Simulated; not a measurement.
# Geometry relaxation of C2H9BFNSi (part 1 of 2)

The run: geometry relaxation of C2H9BFNSi. Method and program: RKS LDA/6-31G*.

It belongs to a series of runs on one base structure; here: end point A relaxed. Figures and captions count atoms from 1; the log counts them from 0 in places.

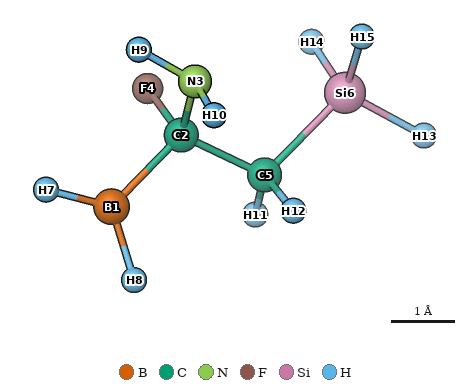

*The input geometry (ball-and-stick view, seen at a tilt; atoms are numbered from 1 in the order of the input).*

**Input**
```yaml
crystal:
  periodic: [false, false, false]
  atoms:
    - { symbol: B, position_ang: [1.03, -1.4431, -1.321] }
    - { symbol: C, position_ang: [0.2611, -0.7025, -0.077] }
    - { symbol: "N", position_ang: [1.224, -0.3305, 0.9257] }
    - { symbol: F, position_ang: [-0.5448, -1.6079, 0.4624] }
    - { symbol: C, position_ang: [-0.5148, 0.5381, -0.5527] }
    - { symbol: Si, position_ang: [-1.4697, 1.3737, 0.8665] }
    - { symbol: H, position_ang: [1.6367, -2.3842, -1.1726] }
    - { symbol: H, position_ang: [0.9319, -0.9191, -2.4241] }
    - { symbol: H, position_ang: [1.7412, -1.1798, 1.3235] }
    - { symbol: H, position_ang: [1.987, 0.2912, 0.5393] }
    - { symbol: H, position_ang: [-1.2652, 0.2642, -1.296] }
    - { symbol: H, position_ang: [0.1961, 1.3085, -0.9475] }
    - { symbol: H, position_ang: [-2.2501, 2.5486, 0.3316] }
    - { symbol: H, position_ang: [-2.4509, 0.4082, 1.4551] }
    - { symbol: H, position_ang: [-0.5345, 1.784, 1.9161] }
basis:
  gaussian: { orbitals: "6-31G*" }
hamiltonian:
  xc: lda
relax:
  f_tol: 0.02
  max_steps: 50
```

Command:
```bash
dft run input.yaml --threads 2 --pin off --max-ram 3072MiB --backend cpu --events-out ev --progress --plain --runs-dir out
```

**The program's output**
```
The last accepted step is kept in [file] (removed where the run ends without a failure and the disk answers)
Engine: dft, x86_64-unknown-linux-gnu
Functional definition: SPW92
  exchange = slater_x
  correlation = pw_c
1389 factors; their error is unknown
mean field evaluation 1: about -14879.1284 eV, gradient 6.7e1 eV
mean field evaluation 2: about -14829.1696 eV, gradient 1.4e2 eV
mean field evaluation 4: about -14888.9213 eV, gradient 1.1e1 eV
mean field evaluation 8: about -14889.2604 eV, gradient 1.2e-1 eV
mean field evaluation 16: about -14889.1464 eV, gradient 4.2e-3 eV
mean field -14889.14639373 eV, -547.1660377436 hartree, gradient 2.1e-5 eV, S^2 0.000000; 0 other end points of the search recorded, 0 dependent functions left out
the calculation of the forces begins
reference -14889.14642855 eV, -547.1660390233 hartree; 28, 28 occupied and 84, 84 virtual orbitals, 1389 factors
relax step   1: F+E_penalty+E_count = -14889.14639373 eV  Δ(F+E_penalty+E_count) = +0.000e0 eV  max|allowed force component| = 2.947e0 eV/Å  Δτ_max = 0.0000 Å  (31 SCF iters, accepted)
these checks for a lower state are left out or cut short: starts, cluster_reference, orbital_swaps, neighbouring_geometries, increment
1389 factors; their error is unknown
mean field -14889.53894937 eV, -547.1804638975 hartree, gradient 1.7e-5 eV, S^2 0.000000; 0 other end points of the search recorded, 0 dependent functions left out
[... from here on the field's lines of each further geometry are left out, up to the last ...]
relax step   2: F+E_penalty+E_count = -14889.53894937 eV  Δ(F+E_penalty+E_count) = -3.926e-1 eV  max|allowed force component| = 1.242e0 eV/Å  Δτ_max = 0.1784 Å  (30 SCF iters, accepted)
relax step   3: F+E_penalty+E_count = -14889.69984440 eV  Δ(F+E_penalty+E_count) = -1.609e-1 eV  max|allowed force component| = 6.324e-1 eV/Å  Δτ_max = 0.1954 Å  (31 SCF iters, accepted)
relax step   4: F+E_penalty+E_count = -14889.78408480 eV  Δ(F+E_penalty+E_count) = -8.424e-2 eV  max|allowed force component| = 1.060e0 eV/Å  Δτ_max = 0.1948 Å  (31 SCF iters, accepted)
relax step   5: F+E_penalty+E_count = -14889.89344779 eV  Δ(F+E_penalty+E_count) = -1.094e-1 eV  max|allowed force component| = 7.962e-1 eV/Å  Δτ_max = 0.1951 Å  (30 SCF iters, accepted)
relax step   6: F+E_penalty+E_count = -14890.00475035 eV  Δ(F+E_penalty+E_count) = -1.113e-1 eV  max|allowed force component| = 5.393e-1 eV/Å  Δτ_max = 0.1953 Å  (30 SCF iters, accepted)
relax step   7: F+E_penalty+E_count = -14890.09520108 eV  Δ(F+E_penalty+E_count) = -9.045e-2 eV  max|allowed force component| = 7.295e-1 eV/Å  Δτ_max = 0.1178 Å  (29 SCF iters, accepted)
relax step   8: F+E_penalty+E_count = -14890.16928115 eV  Δ(F+E_penalty+E_count) = -7.408e-2 eV  max|allowed force component| = 1.899e0 eV/Å  Δτ_max = 0.1944 Å  (37 SCF iters, accepted)
relax step   9: F+E_penalty+E_count = -14890.43350811 eV  Δ(F+E_penalty+E_count) = -2.642e-1 eV  max|allowed force component| = 7.853e-1 eV/Å  Δτ_max = 0.1475 Å  (29 SCF iters, accepted)
relax step  10: F+E_penalty+E_count = -14890.34103693 eV  Δ(F+E_penalty+E_count) = +9.247e-2 eV  max|allowed force component| = 2.231e0 eV/Å  Δτ_max = 0.2000 Å  (29 SCF iters, rejected (line search))
relax step  11: F+E_penalty+E_count = -14890.50052224 eV  Δ(F+E_penalty+E_count) = -6.701e-2 eV  max|allowed force component| = 3.116e-1 eV/Å  Δτ_max = 0.0974 Å  (31 SCF iters, accepted)
relax step  12: F+E_penalty+E_count = -14890.51137344 eV  Δ(F+E_penalty+E_count) = -1.085e-2 eV  max|allowed force component| = 1.144e-1 eV/Å  Δτ_max = 0.0879 Å  (31 SCF iters, accepted)
relax step  13: F+E_penalty+E_count = -14890.51749282 eV  Δ(F+E_penalty+E_count) = -6.119e-3 eV  max|allowed force component| = 1.437e-1 eV/Å  Δτ_max = 0.0852 Å  (31 SCF iters, accepted)
relax step  14: F+E_penalty+E_count = -14890.51999704 eV  Δ(F+E_penalty+E_count) = -2.504e-3 eV  max|allowed force component| = 5.438e-2 eV/Å  Δτ_max = 0.0484 Å  (31 SCF iters, accepted)
relax step  15: F+E_penalty+E_count = -14890.52075612 eV  Δ(F+E_penalty+E_count) = -7.591e-4 eV  max|allowed force component| = 2.735e-2 eV/Å  Δτ_max = 0.0293 Å  (32 SCF iters, accepted)
relax step  16: F+E_penalty+E_count = -14890.52103032 eV  Δ(F+E_penalty+E_count) = -2.742e-4 eV  max|allowed force component| = 2.020e-2 eV/Å  Δτ_max = 0.0106 Å  (33 SCF iters, accepted)
the calculation of the forces begins
reference -14890.52121642 eV, -547.2165615457 hartree; 28, 28 occupied and 84, 84 virtual orbitals, 1389 factors
relax step  17: F+E_penalty+E_count = -14890.52118139 eV  Δ(F+E_penalty+E_count) = -1.511e-4 eV  max|allowed force component| = 1.735e-2 eV/Å  Δτ_max = 0.0123 Å  (33 SCF iters, accepted)
```

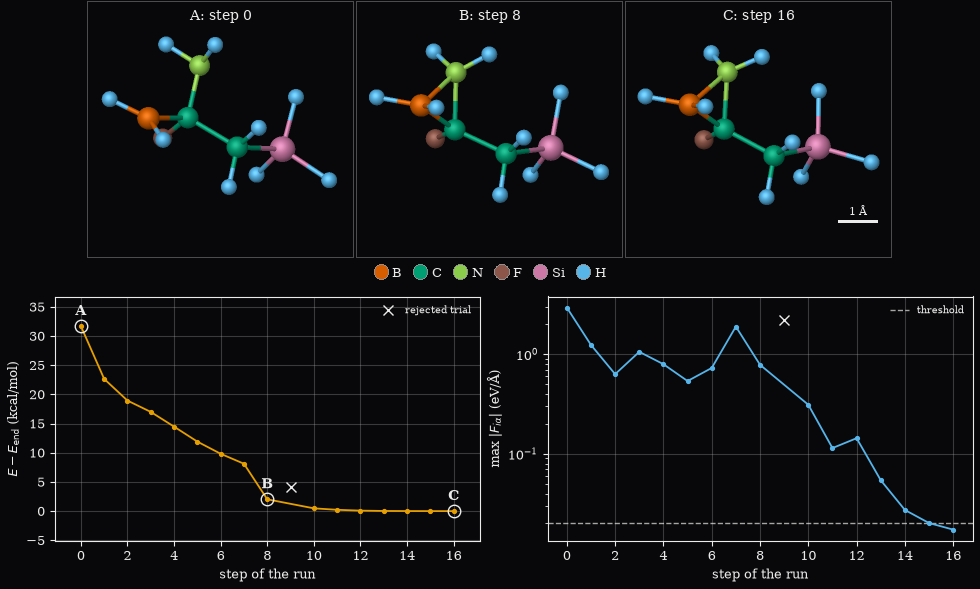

*Frames of the relaxation (ball-and-stick view, seen at a tilt) above the curves, on which the letters mark them (the first geometry is step 0 here and step 1 in the log).*

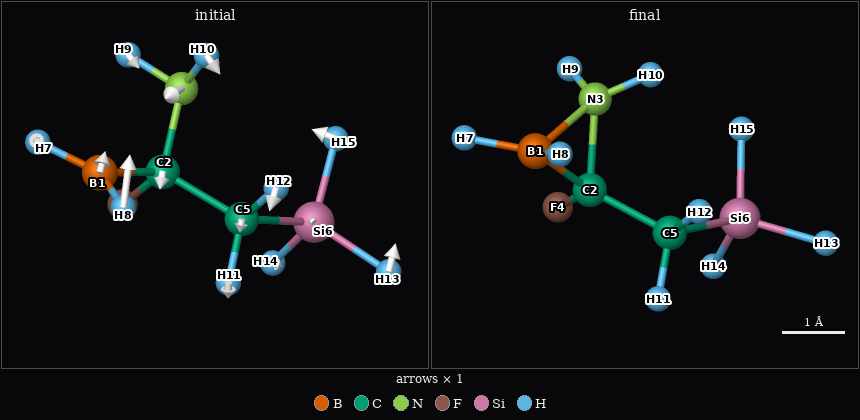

*Before (left) and after (right) the relaxation, at one scale (ball-and-stick view, seen at a tilt). The white arrows give the displacements, at true length.*

H8 moves most after the best rigid fit: 0.88 Å. By element the largest moves are H 0.88 Å, N 0.66 Å, B 0.37 Å, C 0.31 Å, F 0.16 Å, Si 0.10 Å. Distances before and after: B1–N3 2.515 → 1.619 Å, B1–C2 1.639 → 1.559 Å, B1–H7 1.130 → 1.206 Å, C2–N3 1.439 → 1.497 Å. New bonds form: B1–N3 (2.51 → 1.62 Å). Among the angles that change: B1–C2–N3 109.4° → 64.0°, B1–C2–C5 111.5° → 127.5°, B1–C2–F4 106.6° → 120.4°. After 16 geometry steps the energy has fallen by 31.7 kcal/mol. Largest force component: 2.9 eV/Å at the start, 0.017 eV/Å at the end. The line search rejected the trial step at point 9 (counted from 0) and went back. (Atoms are counted from 1 in the order of the input.)

```
1389 factors; their error is unknown
mean field -14890.52118139 eV, -547.2165602584 hartree, gradient 4.1e-5 eV, S^2 0.000000; 1 other end points of the search recorded, 0 dependent functions left out
the calculation of the forces begins
reference -14890.52121642 eV, -547.2165615457 hartree; 28, 28 occupied and 84, 84 virtual orbitals, 1389 factors
Total energy: -14890.52121642 eV, -547.2165615457 hartree
Atom 0 at     1.284557    -1.333330    -1.065653 Å, force    -0.012240     0.001174    -0.002700 eV/Å
Atom 1 at     0.051671    -0.761318    -0.301129 Å, force     0.010039     0.015251    -0.003126 eV/Å
Atom 2 at     1.389366    -0.492408     0.314387 Å, force     0.001717    -0.015543     0.016753 eV/Å
Atom 3 at    -0.663157    -1.556643     0.561110 Å, force     0.005508     0.006518    -0.003413 eV/Å
Atom 4 at    -0.725632     0.474168    -0.623197 Å, force     0.006184    -0.008234     0.017354 eV/Å
Atom 5 at    -1.424023     1.307503     0.922139 Å, force     0.000678    -0.013331    -0.011542 eV/Å
Atom 6 at     1.583268    -2.490496    -0.904833 Å, force     0.002464    -0.001201     0.000376 eV/Å
Atom 7 at     1.688576    -0.709883    -2.018382 Å, force    -0.000826    -0.002267    -0.000164 eV/Å
Atom 8 at     1.532666    -1.013436     1.187304 Å, force    -0.001722     0.008637    -0.007612 eV/Å
Atom 9 at     1.692765     0.487355     0.380817 Å, force    -0.002803    -0.000895    -0.002353 eV/Å
Atom 10 at    -1.554962     0.206139    -1.305295 Å, force    -0.006760     0.000516    -0.007109 eV/Å
Atom 11 at    -0.086011     1.173507    -1.195244 Å, force    -0.000701     0.000698    -0.000930 eV/Å
Atom 12 at    -1.880929     2.701944     0.602485 Å, force    -0.004221     0.008701    -0.000359 eV/Å
Atom 13 at    -2.572215     0.550354     1.513933 Å, force    -0.003578    -0.000449    -0.000054 eV/Å
Atom 14 at    -0.337938     1.405945     1.960856 Å, force     0.006259     0.000425     0.004880 eV/Å
Dipole moment:     0.159806     0.465967     0.329294 e Å
```

**Trajectory as extended XYZ (Å, eV, eV/Å), 15 of the 17 frames kept, from step=1 to step=17**
```
15
Properties=species:S:1:pos:R:3:forces:R:3 step=1 energy=-14889.14639
B     1.0300   -1.4431   -1.3210   -1.8222   2.6383   0.1753
C     0.2611   -0.7025   -0.0770    1.6885   0.7131  -2.9470
N     1.2240   -0.3305    0.9257    1.9449  -0.2185   0.5058
F    -0.5448   -1.6079    0.4624   -1.6713  -1.2524   1.2619
C    -0.5148    0.5381   -0.5527    0.3514   0.2797   1.3896
Si   -1.4697    1.3737    0.8665   -0.1651  -0.4677  -0.4702
H     1.6367   -2.3842   -1.1726    1.1437  -1.8545   0.4549
H     0.9319   -0.9191   -2.4241    0.2953  -0.1384   0.2277
H     1.7412   -1.1798    1.3235   -0.8623   0.9386  -0.7078
H     1.9870    0.2912    0.5393   -0.9293  -0.3694   0.3522
H    -1.2652    0.2642   -1.2960    0.0161  -0.1436  -0.6147
H     0.1961    1.3085   -0.9475   -0.3073  -0.4473  -0.1887
H    -2.2501    2.5486    0.3316    0.0965  -0.0167   0.0388
H    -2.4509    0.4082    1.4551   -0.0839  -0.0039   0.0442
H    -0.5345    1.7840    1.9161    0.3048   0.3426   0.4779
15
Properties=species:S:1:pos:R:3:forces:R:3 step=2 energy=-14889.53895
B     1.0164   -1.4574   -1.3177   -0.2946   1.1880   0.1999
C     0.2415   -0.7154   -0.1286    0.3225   0.6193  -1.2375
N     1.2097   -0.3345    0.8754    1.2422  -0.4128  -0.1810
F    -0.6056   -1.5937    0.4701   -0.7100  -0.6101   0.5842
C    -0.5288    0.5388   -0.5332    0.1893  -0.1523   0.3811
Si   -1.4597    1.3518    0.9104   -0.0423  -0.1922  -0.2683
H     1.6179   -2.4520   -1.0788    0.1414  -0.5392   0.1262
H     1.1100   -0.9123   -2.4170    0.0902  -0.2067   0.3976
H     1.7662   -1.1730    1.1692   -0.3358   0.4791  -0.1465
H     1.8923    0.3711    0.5196   -0.5110  -0.2338   0.2316
H    -1.2432    0.2670   -1.3276   -0.0778   0.0640  -0.1361
H     0.1877    1.2697   -0.9670   -0.1495  -0.0614  -0.0668
H    -2.2094    2.5407    0.3699    0.0115  -0.0054  -0.0016
H    -2.4695    0.4119    1.5005    0.0248   0.0162   0.0130
H    -0.5474    1.8366    1.9840    0.0990   0.0473   0.1042
15
Properties=species:S:1:pos:R:3:forces:R:3 step=3 energy=-14889.69984
B     1.0520   -1.4170   -1.2686    0.1392  -0.5712  -0.0480
C     0.2243   -0.7043   -0.1607   -0.5243   0.1579   0.0486
N     1.2426   -0.3587    0.8178    0.5036  -0.0870  -0.5885
F    -0.6394   -1.5843    0.4871    0.0495   0.1012  -0.0359
C    -0.5473    0.5452   -0.5304    0.0429  -0.2109  -0.0746
Si   -1.4643    1.3322    0.9227   -0.0135   0.0638  -0.0120
H     1.4868   -2.5487   -1.0009   -0.1717   0.6324  -0.1445
H     1.2906   -0.8832   -2.3482    0.1589  -0.0670   0.4832
H     1.8281   -1.1809    1.0329    0.0339   0.0538   0.0941
H     1.8442    0.4214    0.5011   -0.1959  -0.1119   0.1827
H    -1.2635    0.2899   -1.3397   -0.0307   0.0261   0.1563
H     0.1480    1.2712   -0.9950    0.0074   0.0880   0.0319
H    -2.2011    2.5286    0.3832   -0.0205   0.0007   0.0096
H    -2.4751    0.4004    1.5224    0.0412   0.0145  -0.0116
H    -0.5478    1.8376    2.0057   -0.0198  -0.0904  -0.0913
15
Properties=species:S:1:pos:R:3:forces:R:3 step=4 energy=-14889.78408
B     1.0150   -1.4391   -1.2558    1.0597  -0.0903  -0.0290
C     0.1902   -0.7086   -0.1747   -0.6259  -0.0818   0.3770
N     1.2685   -0.3868    0.7547    0.0596  -0.0971  -0.7238
F    -0.6702   -1.5706    0.5119    0.1238   0.2484  -0.0749
C    -0.5662    0.5463   -0.5302   -0.0303  -0.0715  -0.1421
Si   -1.4711    1.3367    0.9227   -0.0018   0.0532   0.0598
H     1.4644   -2.5513   -0.9635   -0.3276   0.3918  -0.2099
H     1.4505   -0.8400   -2.2457   -0.2323  -0.2528   0.4799
H     1.8658   -1.1996    0.9557    0.0623  -0.0295   0.0719
H     1.8297    0.4262    0.4641   -0.0755  -0.0747   0.0928
H    -1.3030    0.3006   -1.3233   -0.0001   0.0077   0.1240
H     0.1230    1.2727   -1.0047    0.0113   0.0383   0.0347
H    -2.2079    2.5357    0.3902   -0.0086   0.0059   0.0160
H    -2.4735    0.4036    1.5297    0.0055   0.0122  -0.0044
H    -0.5373    1.8237    1.9983   -0.0201  -0.0598  -0.0720
```

The LDA/6-31G* relaxation behind this (15 atoms in its input) took 28 s of wall time on 2 threads of Intel Xeon Platinum 8488C (Sapphire Rapids), with a peak memory of 0.2 GiB. The host was shared, and the program was a development build.
